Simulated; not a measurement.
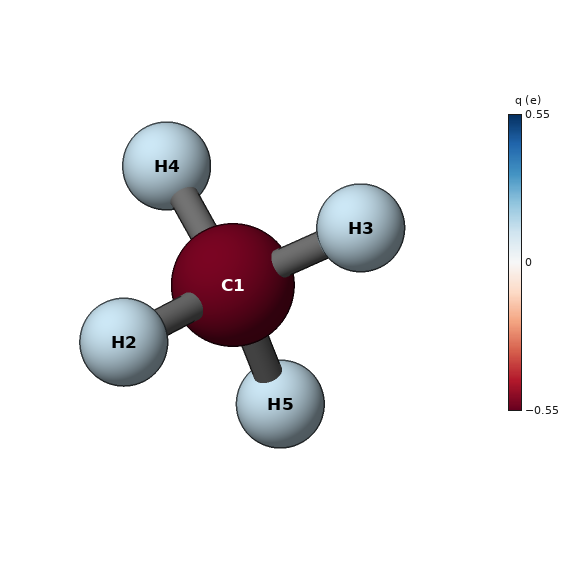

Atoms are coloured by their Mulliken charges. Computed geometry: PBE0-D4/def2-TZVP optimisation. Level of theory: RKS PBE0-D4/def2-TZVP.

List the Mulliken charges.

| atom | value (e) |
| --- | --- |
| C1 | −0.53 |
| H2 | 0.13 |
| H3 | 0.13 |
| H4 | 0.13 |
| H5 | 0.13 |

Mulliken values depend strongly on the basis set and can even reverse the polarity of a bond.

Timing: the PBE0-D4/def2-TZVP relaxation behind this (5 atoms in its input) took 1.7 s of wall time on 4 threads of Intel Xeon at 2.5 GHz. The host was shared with other jobs. The program was a development build.
